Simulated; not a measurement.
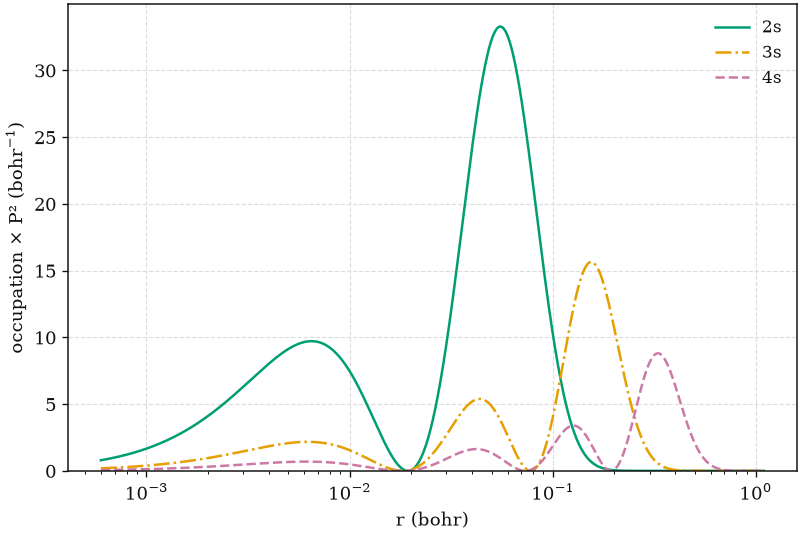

The polonium ion Po⁴⁸⁺ in the configuration [Kr]. Computed with the in-house radial solver: scalar-relativistic Kohn-Sham, r2SCAN, spin-unpolarised, spherical densities, finite nucleus.

```
Z 84
configuration [Kr]
relativity scalar-relativistic
functional r2scan,r2scan
spin unpolarised
nucleus finite rms 5.5628 fm
c 137.035999084
```

The plot shows the radial probability densities P² of 4s, 2s and 3s, each times its occupation.

Describe it and give its main numbers.

2s: outer maximum at 0.0552 bohr, ⟨r⟩ = 0.0653 bohr, 1 node, eigenvalue −19.34 keV; 3s: outer maximum at 0.155 bohr, ⟨r⟩ = 0.166 bohr, 2 nodes, eigenvalue −6476 eV; 4s: outer maximum at 0.329 bohr, ⟨r⟩ = 0.335 bohr, 3 nodes, eigenvalue −3033 eV.

Cost: the run behind this needed 0.1 s on one thread (processor not recorded).
